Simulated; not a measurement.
**CH₆AlNO (SMILES C[O][AlH][NH2]): density, localisation and related maps**

Input file:

```
crystal:
  periodic: [false, false, false]
  atoms:
    - {symbol: C, position_ang: [-1.599906, 0.245106, -1.107051]}
    - {symbol: O, position_ang: [-0.298979, 0.297388, -0.607387]}
    - {symbol: Al, position_ang: [0.479610, -0.345334, 0.744364]}
    - {symbol: N, position_ang: [2.192137, 0.015176, 0.937262]}
    - {symbol: H, position_ang: [-1.605583, -0.203590, -2.106632]}
    - {symbol: H, position_ang: [-2.275323, -0.342737, -0.471388]}
    - {symbol: H, position_ang: [-2.014744, 1.255604, -1.192114]}
    - {symbol: H, position_ang: [-0.292852, -1.233170, 1.797456]}
    - {symbol: H, position_ang: [2.756683, -0.312895, 1.703069]}
    - {symbol: H, position_ang: [2.742057, 0.573354, 0.305321]}
basis:
  gaussian: {orbitals: def2-TZVPP}
hamiltonian: {xc: pbe0, dispersion: d4}
output: {orbitals: {seedname: orbitals}}
```

Run with:

```sh
dft run in.yaml --threads 2 --pin off --events-out ev --progress --plain --max-ram 32768MiB --backend cpu
```

Geometry: PBE0-D4/def2-TZVP.

The calculation used RKS PBE0-D4/def2-TZVPP.

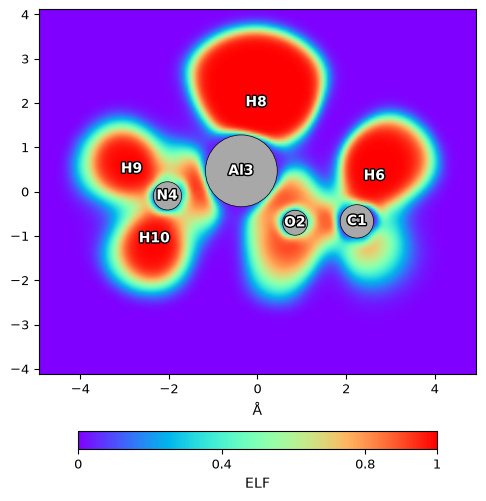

Figure 1. Electron localisation function on the plane of atoms H9, N4 and H10. Grey discs cover the atomic cores.

What do the fields say about this system?

- Atoms in the plane: C, O, Al, N and H.
- C–O (1.39 Å): the ELF peaks at about 0.85 between the atoms: a shared but strongly polarised pair.
- Al–O (1.69 Å): the ELF peaks at about 0.85 in the valence shell of O, 0.6 Å from its nucleus, and is about 0.45 at the midpoint.
- Al–N (1.76 Å): the ELF peaks at about 0.90 between the atoms; a polar covalent bond.
- N–H (1.01 Å): the ELF climbs to about 1 towards the hydrogen, as it does in any bond to H; a covalent bond by its length.
- C–H (1.10 Å): the ELF climbs to about 1 towards the hydrogen: an ordinary covalent bond to hydrogen.
- The ELF also peaks beside O2, away from the bonds: lone-pair regions.

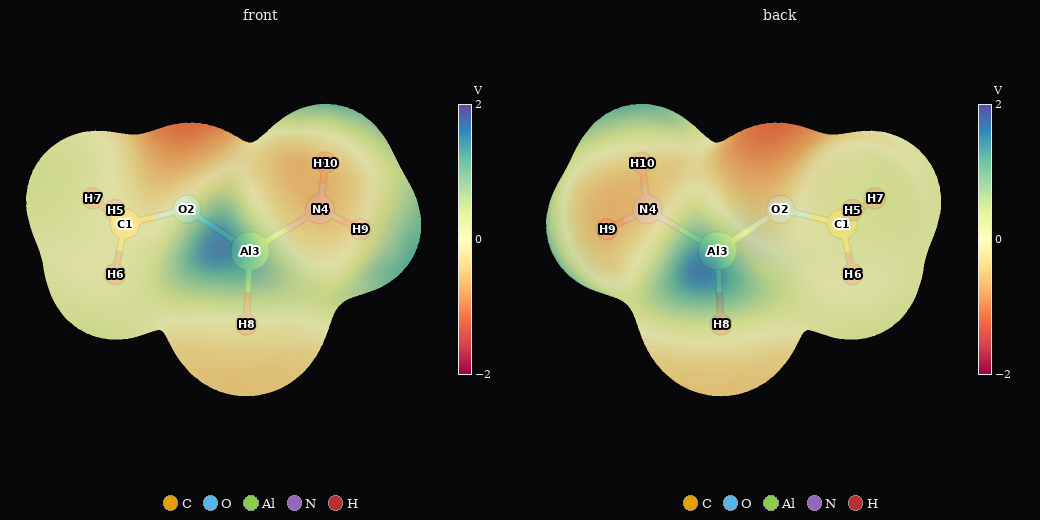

Figure 2. The electrostatic potential painted on the density surface at 0.001 e/bohr³, seen from the front and from behind; the colour scale runs from red (negative) to blue (positive).

Where is the surface potential most negative and most positive?

The most negative region (about −1.1 V, or −25 kcal/mol for a unit charge) lies over O2, the most positive (about +1.6 V, or +37 kcal/mol for a unit charge) over Al3. O2 is a likely acceptor of a hydrogen bond.

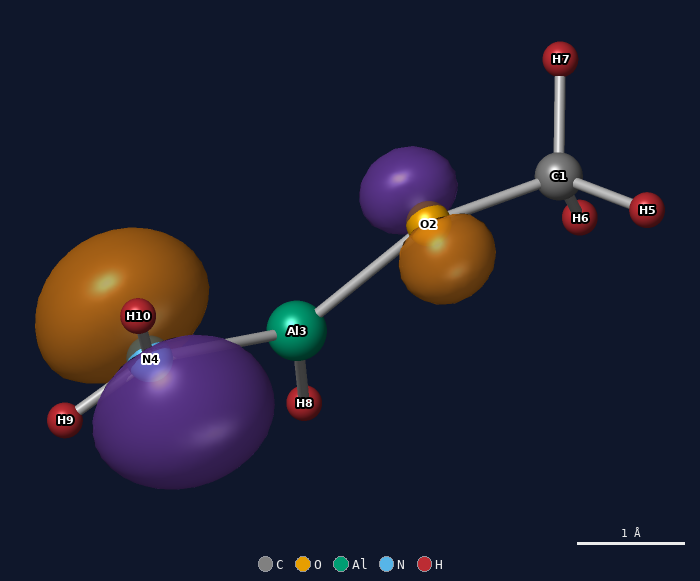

Figure 3. The HOMO at ±0.2 Å⁻³ᐟ² (orange and purple are the two phases), seen at an oblique angle.

Describe this orbital and give its energy.

It lies mainly on N4 (about 60 %) and O2 (about 10 %). Its energy is −7.30 eV.

The PBE0-D4/def2-TZVPP single point behind this (10 atoms in its input) took 5.5 s of wall time on 2 threads (processor not recorded). The program was a development build.
